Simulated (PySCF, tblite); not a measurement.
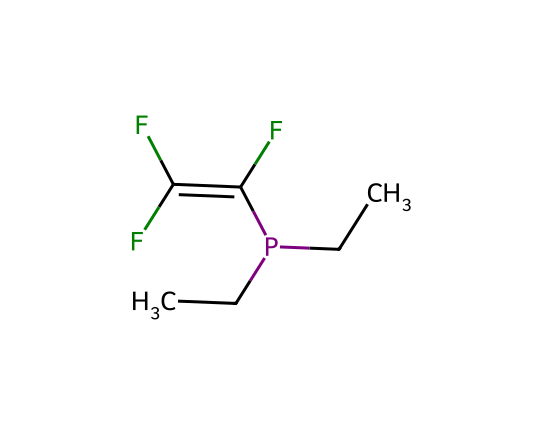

2D structure.

Write the SMILES.

CCP(CC)C(F)=C(F)F

What is the molecular formula?

C6H10F3P.

An optimisation with GFN2-xTB gave a structure of which point group?

Cs. Other conformers may differ.

The parts below concern this one geometry. Atoms keep their numbers from picture to picture. The geometry was computed by an optimisation with GFN2-xTB. A GFN2-xTB frequency run at this geometry shows a minimum.

## NMR shielding

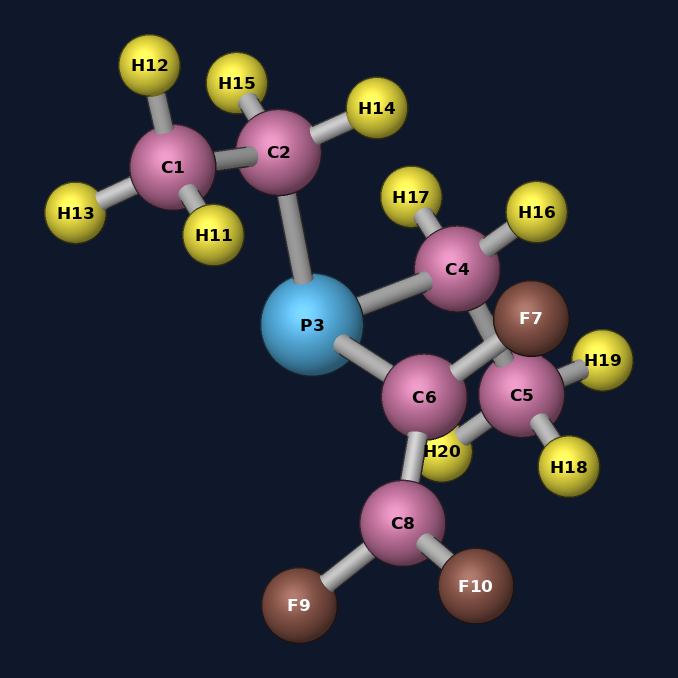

A GFN2-xTB frequency run at this geometry shows a minimum. Properties computed with GIAO PBE0/pcSseg-1 NMR shielding, non-relativistic, gas phase (PySCF 2.14.0). Principal shieldings σ11 ≤ σ22 ≤ σ33, span Ω = σ33 − σ11, skew κ = 3(σiso − σ22)/Ω.

Which F atom has the most anisotropic shielding?

F7, with a span of 154 ppm.

Give the shielding tensors of the F atoms.

```
atom    σ11    σ22    σ33   σiso      Ω      κ
  F7  314.9  378.5  468.5  387.3  153.6   0.17
  F9  243.2  282.6  327.6  284.5   84.4   0.07
 F10  195.2  285.3  287.7  256.1   92.5  −0.95
```

Shieldings and span in ppm.

## Electronic properties

A GFN2-xTB frequency run at this geometry shows a minimum. Properties computed with PBE0/pcSseg-1, gas phase (PySCF 2.14.0).

Predict the main results.

- dipole moment: 1.83 D
- HOMO energy (Kohn–Sham orbital): −7.25 eV
- LUMO energy (Kohn–Sham orbital): 0.00 eV
- HOMO–LUMO gap: 7.25 eV

## Charges

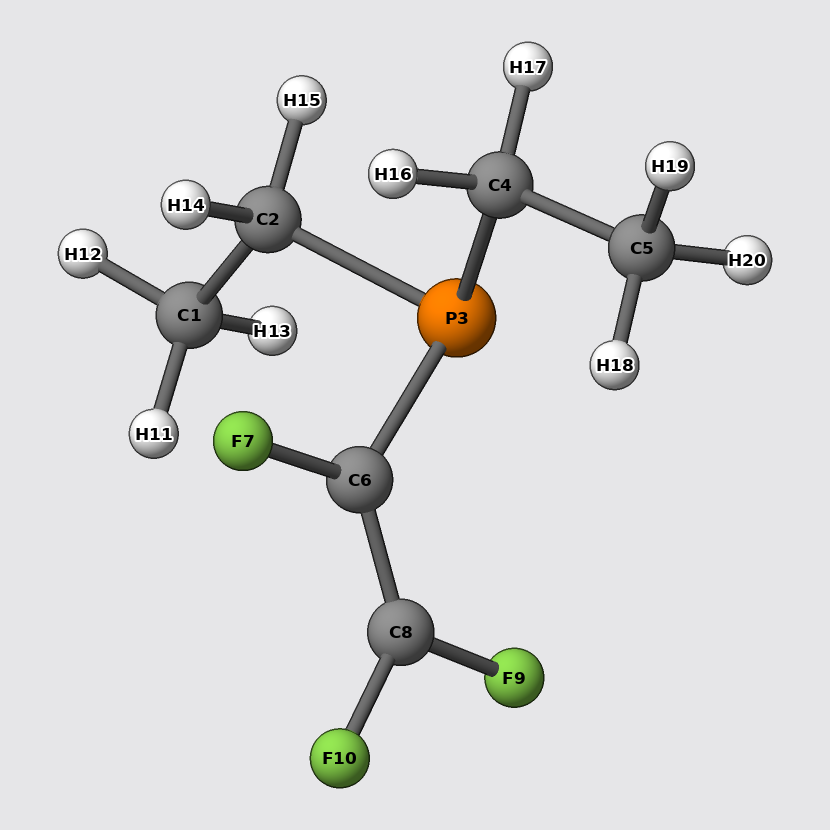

The questions are on IAO charges. A GFN2-xTB frequency run at this geometry shows a minimum. Level of theory: PBE0/pcSseg-1, gas phase (PySCF 2.14.0).

Which atom carries the highest charge (most positive or least negative)?

C8 (0.52 e).

And the lowest?

C2, C4 (−0.43 e).

Give the IAO charges atom by atom.

```
atom  value (e)
  C1      −0.42
  C2      −0.43
  P3       0.50
  C4      −0.43
  C5      −0.42
  C6      −0.03
  F7      −0.26
  C8       0.52
  F9      −0.24
 F10      −0.23
 H11       0.14
 H12       0.15
 H13       0.14
 H14       0.14
 H15       0.15
 H16       0.14
 H17       0.15
 H18       0.14
 H19       0.15
 H20       0.14
```

The geometry is semi-empirical. Around P such bond lengths and angles can be off by a tenth of an ångström or more and by several degrees, and values that hang on the shape move with them.

One of the runs behind this, the PBE0/pcSseg-1 NMR shielding run (20 atoms in its input), took 42 s on one thread (processor not recorded).
